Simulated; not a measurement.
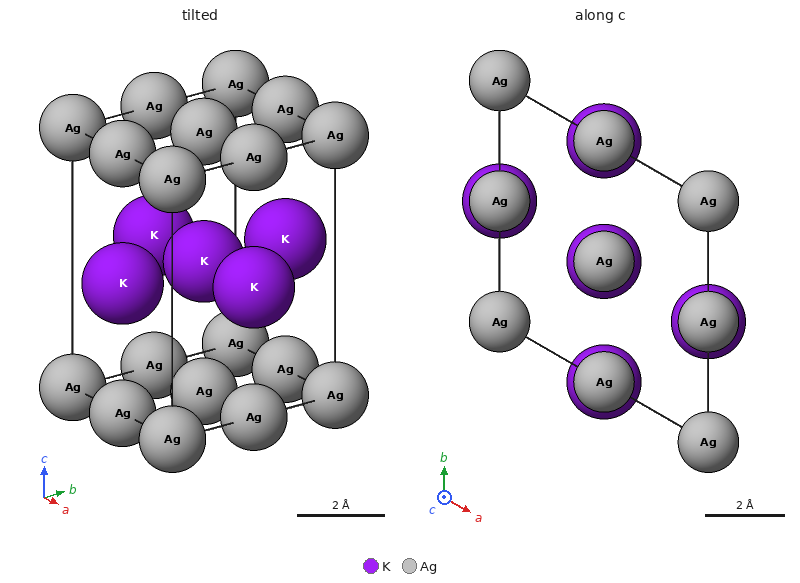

Drawn in the spheres-only manner and seen slightly off an axis and along the c axis. The conventional unit cell is drawn as a box. Cell: a = 6.15 Å, b = 6.15 Å, c = 6.17 Å, α = 90.00°, β = 90.00°, γ = 120.00°.

The structure was taken from a random cell made by a generator, so it need not be a real form of the compound. Earlier steps of the study, as a rule a relaxation of our own, may have changed the cell and positions, so they can lie some per cent off the listed ones. It was run through an electronic-structure code as a DFT input.

What structure is drawn here?

The formula is K3Ag4. Space group P6/mmm (No. 191), lattice primitive hexagonal. The cell comprises 1 formula unit: 3 K, 4 Ag. The coordination shell of K holds four K and two Ag (about 3.1 Å to K, 3.1 Å to Ag). Ag takes two kinds of site: 3f with six Ag and two K (about 3.1 Å to Ag, 3.1 Å to K); 1a with six Ag at about 3.1 Å.

The numbers come from an electronic-structure code, DFT PBE, scalar-relativistic, plane waves, PAW, using a plane-wave cutoff of 420 eV, a 6×6×6 sampling of the Brillouin zone, Gaussian smearing of 0.1 eV, no spin polarisation.

How large a gap does the method give, if there is one?

A metal: bands cross the Fermi level.

Give the Bader charge of each element.

K +0.61 e; Ag -0.46 e.

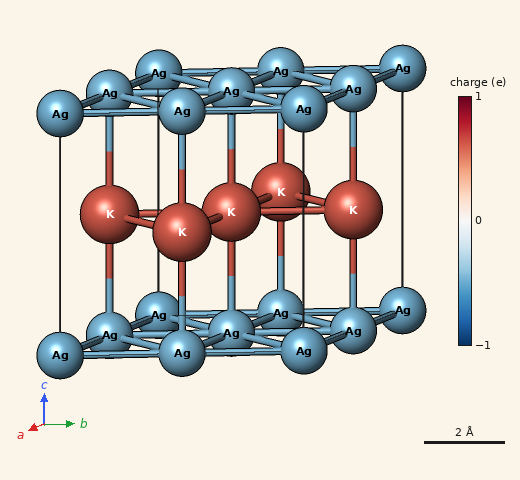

The atoms coloured by those charges. The run's cell of 7 atoms is drawn.

Does the calculation find this structure at rest?

Yes. All forces vanish to within 0.01 eV/Å. The pressure is 0.0 GPa, close to zero.

The PBE single point behind this (7 atoms in its input) took 40 s on one thread of AMD EPYC 9R45 (Zen 5), with a peak memory of 1.1 GiB. Launch command: `dft run input.yaml --threads 1 --pin off --max-ram 2560MiB --backend cpu --events-out ev --progress --plain --runs-dir out`. The host was shared with other jobs. The program was a development build.
